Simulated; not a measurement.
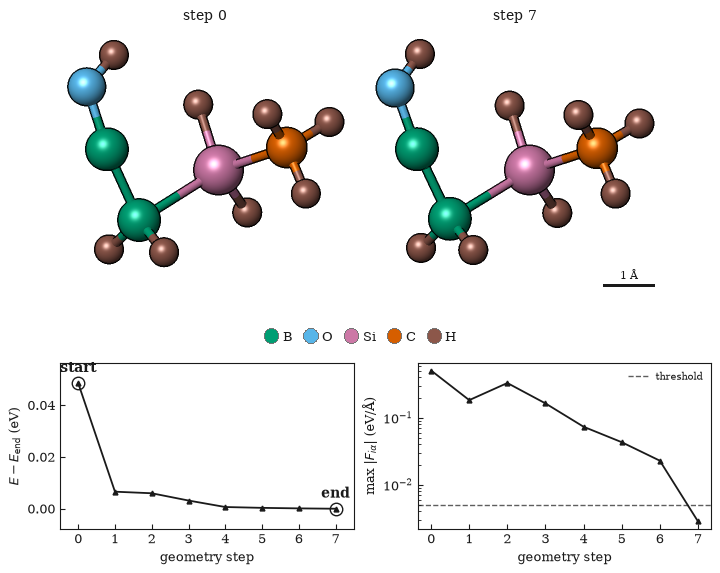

First and last geometry of a relaxation of CH8B2OSi, with the history of the run. A ball-and-stick model, seen face on.

The start comes from PBE-D4/def2-SVP.

All numbers below come from RKS PBE0-D4/def2-TZVP. Settings: force threshold 0.005 eV/Å; at most 150 steps.

Q: Did the run converge, and what did it change?

A: It converged. The largest move after the best rigid fit is that of an H atom, 0.091 Å. By element the largest moves are H 0.091 Å, O 0.041 Å, B 0.030 Å, Si 0.020 Å, C 0.019 Å. Near-neighbour distances that change, for instance: C–Si 1.899 → 1.877 Å, H–Si 1.530 → 1.509 Å, B–H 1.227 → 1.207 Å, H–Si 1.510 → 1.490 Å. Among the angles between lasting bonds that change: B–O–H 115.1° → 117.5°. After 7 geometry steps the energy has fallen by 0.049 eV. The largest force component goes from 0.51 to 0.0029 eV/Å.

Cost: the PBE0-D4/def2-TZVP relaxation behind this (13 atoms in its input) needed 32 s of wall time on 4 threads of Intel Xeon Platinum 8259CL. The host was shared, so the time is rough. The program was a development build.
